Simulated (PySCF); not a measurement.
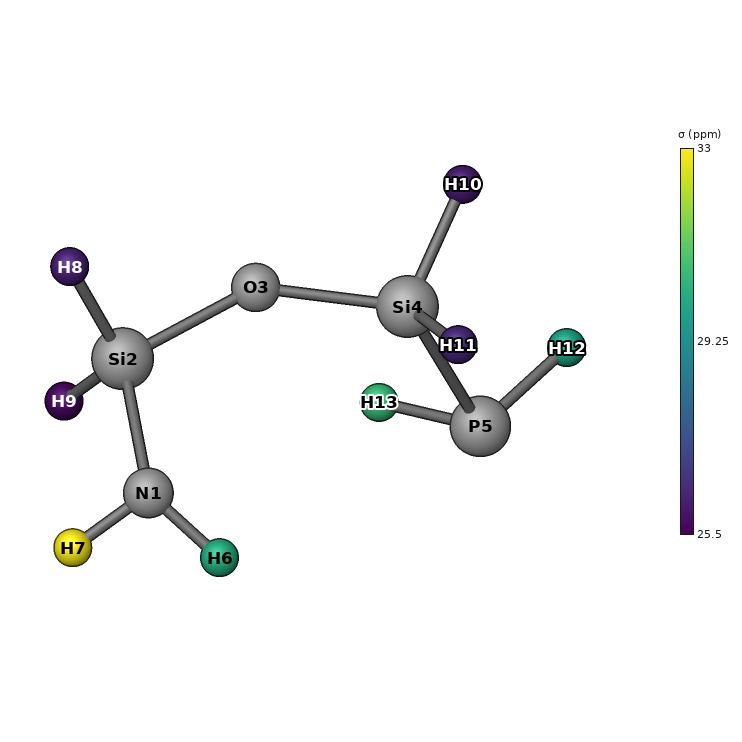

Atoms are coloured by their isotropic NMR shieldings (H only, the others grey). Geometry: a frame of a GFN2-xTB molecular-dynamics simulation, not a minimum. Properties computed with GIAO PBE0/pcSseg-1 NMR shielding, non-relativistic, gas phase (PySCF 2.14.0).

Q: Which H atom is the most shielded (lowest chemical shift)?

A: H7 (32.88 ppm).

Q: Which H atom is the least shielded (highest chemical shift)?

A: H9 (25.69 ppm).

Q: How wide is the range of H shifts?

A: 7.19 ppm.

List the isotropic NMR shieldings of the H atoms.

```json
{"atom": "H6", "σ (ppm)": "30.21"}
{"atom": "H7", "σ (ppm)": "32.88"}
{"atom": "H8", "σ (ppm)": "26.22"}
{"atom": "H9", "σ (ppm)": "25.69"}
{"atom": "H10", "σ (ppm)": "26.10"}
{"atom": "H11", "σ (ppm)": "26.37"}
{"atom": "H12", "σ (ppm)": "29.91"}
{"atom": "H13", "σ (ppm)": "30.58"}
```

Run time: the PBE0/pcSseg-1 NMR shielding run behind this (13 atoms in its input) took 32 s (wall time) on one thread (processor not recorded).
